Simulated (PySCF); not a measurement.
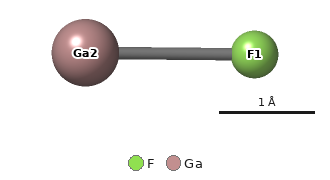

Fig. 1: The input geometry (ball-and-stick view, seen on its broad side; atoms are numbered from 1 in the order of the input). Sticks mark near contacts. Bond lengths as drawn: F–Ga 1.79 Å.

# Run report: GaF, single-point calculation

GaF, computed with CCSDTQ/STO-6G, RHF (PySCF 2.14.0).

The run did not end well. The geometry comes from this level: PBE0-D4/def2-TZVP.

**The program's output**
```
SCF not converged.
SCF energy = -2011.54210649321
converged SCF energy = -2011.54870729097
_make_eris_incore_RCCSDTQ
RCCSDTQ not converged
E(RCCSDTQ) = -2011.637347115055   E_corr = -0.08863982408509068
E_corr(same-spin) = -0.0225770150322411
E_corr(oppo-spin) = -0.0660628090528496
total energy: -2011.63734712 hartree
```

This output came from the following input.

**The input (calc.py)**
```python
from pyscf import gto, cc

mol = gto.M(
    atom=[
    ('F', (0.000000, -0.000000, 0.006300)),
    ('Ga', (-0.000000, 0.000000, 1.792850)),
],
    basis='sto-6g',
    charge=0,
    max_memory=1860,
    verbose=3,
)

calc0 = mol.RHF()
calc0.conv_tol = 1e-10
calc0.kernel()
if not calc0.converged:
    calc0 = calc0.newton().run(calc0.mo_coeff, calc0.mo_occ)

mycc = cc.CCSDTQ(calc0, frozen=10)
mycc.kernel()
e_tot = mycc.e_tot
print(f'total energy: {e_tot:.8f} hartree')
```

Launch command:
```bash
OMP_NUM_THREADS=1 python calc.py
```

**What the run reported**

| quantity | value |
| --- | --- |
| outcome | not converged |
| total energy | −2011.637347 hartree |
| SCF energy | −2011.548707 hartree |
| correlation energy | −0.088640 hartree |
| basis functions | 23 |
| T1 diagnostic | 0.107 |
| HOMO of the SCF reference | −6.50 eV |
| LUMO of the SCF reference | 5.39 eV |
| hardware | 1 thread of AMD EPYC (Zen 5), 128 GiB of memory available, shared host |
| wall time | 14 s |
| peak memory | 0.14 GiB |

**Diagnosis**

The run did not converge. Its last values are not results. The record of the run, not the program, notes: large T1 diagnostic.
